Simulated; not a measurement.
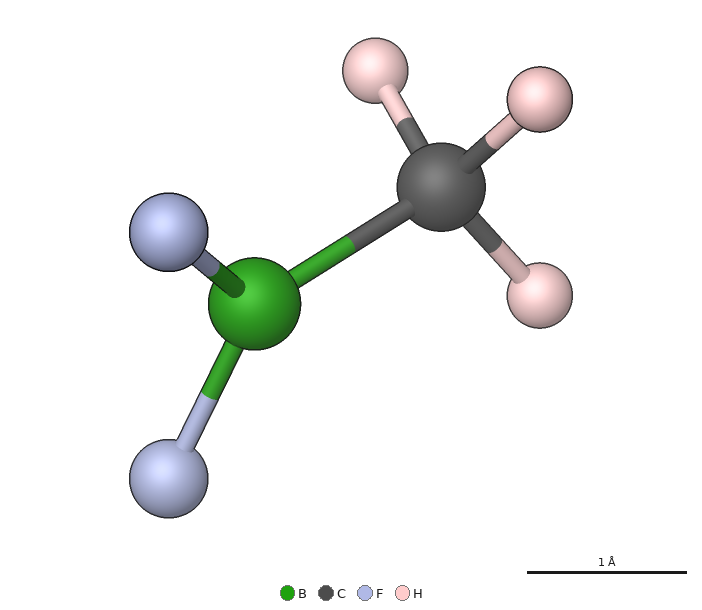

Ball-and-stick drawing of a structure.

The geometry was computed by an optimisation with PBE0-D4/def2-TZVP.

Identify the structure.

The molecule is CH3BF2. The point group is Cs. Coordination: 1 B trigonal planar; 1 C tetrahedral.

The parts below concern this one geometry. Atoms keep their numbers from picture to picture.

**Geometry**

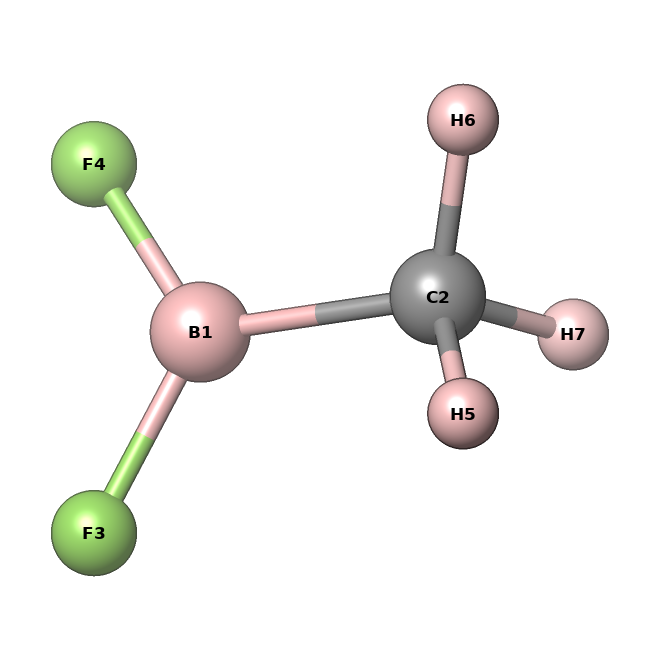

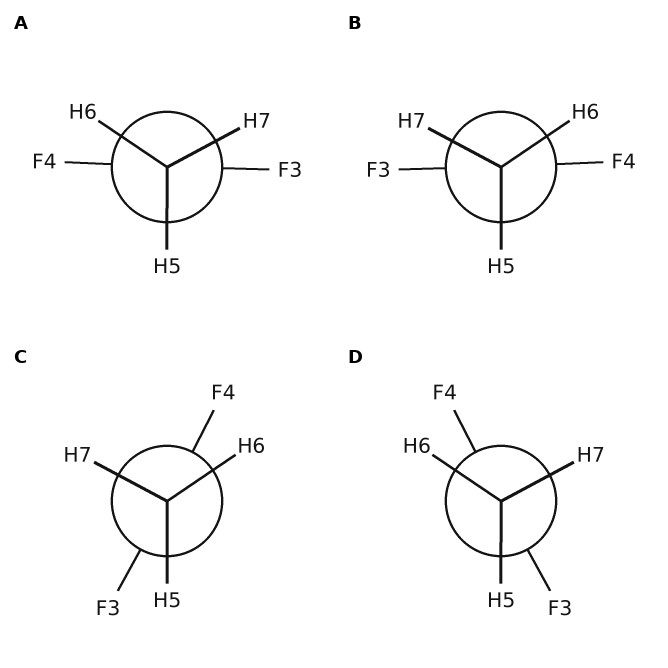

Depth is shown by fading: the farther an atom, the more it takes the colour of the background. Bonds that would overlap in a projection are set slightly apart.

**Which Newman projection shows the view along C2–B1, with C2 in front?**

D. The torsion angle H5–C2–B1–F3 is −29°, synperiplanar.

**Vibrations**

Harmonic vibrations computed with RKS PBE0-D4/def2-TZVP at a stationary point of the same level.

**List the wavenumbers.**

15 modes: 26, 334, 469, 492, 789, 882, 916, 1278, 1390, 1393, 1462, 1463, 3052, 3124, 3162 cm⁻¹.

**Electronic properties**

Method: RKS PBE-D4/def2-TZVPP.

**Estimate the dispersion correction.**

−7.9 kJ/mol.

**Charges**

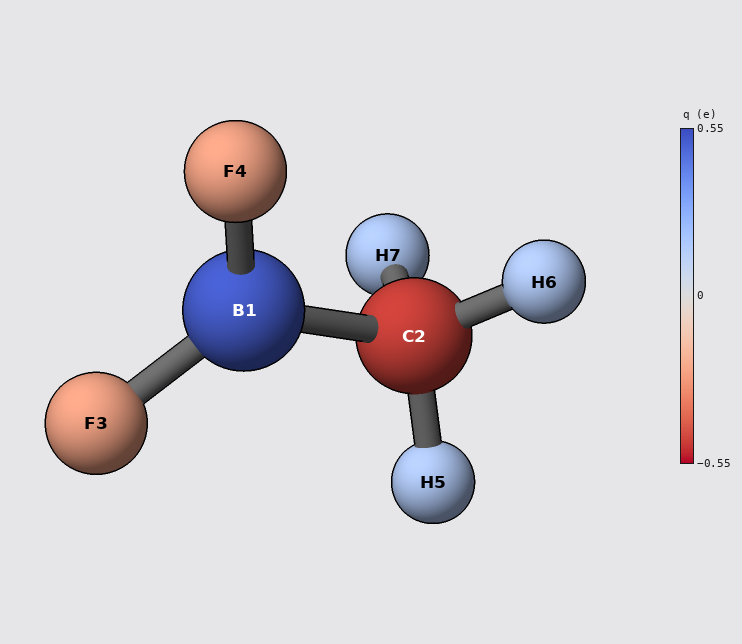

Atoms are coloured by their Mulliken charges. Properties computed with RKS PBE0-D4/def2-TZVP.

List the Mulliken charges.

| atom | value (e) |
| --- | --- |
| B1 | 0.50 |
| C2 | −0.47 |
| F3 | −0.24 |
| F4 | −0.24 |
| H5 | 0.15 |
| H6 | 0.15 |
| H7 | 0.15 |

Mulliken values depend strongly on the basis set and can even reverse the polarity of a bond.

Wall times with 7 atoms in the input: PBE-D4/def2-TZVPP, 2.7 s; PBE0-D4/def2-TZVP relaxation, 30 s; PBE0-D4/def2-TZVP vibrational analysis, 2.8 min. They ran on 4 threads of AMD EPYC. Launch command: `dft run in.yaml --threads 4 --pin off --events-out ev --progress --plain --max-ram 9574MiB`. Each time covers all that its run computed. The hosts were shared with other jobs. The program was a development build.
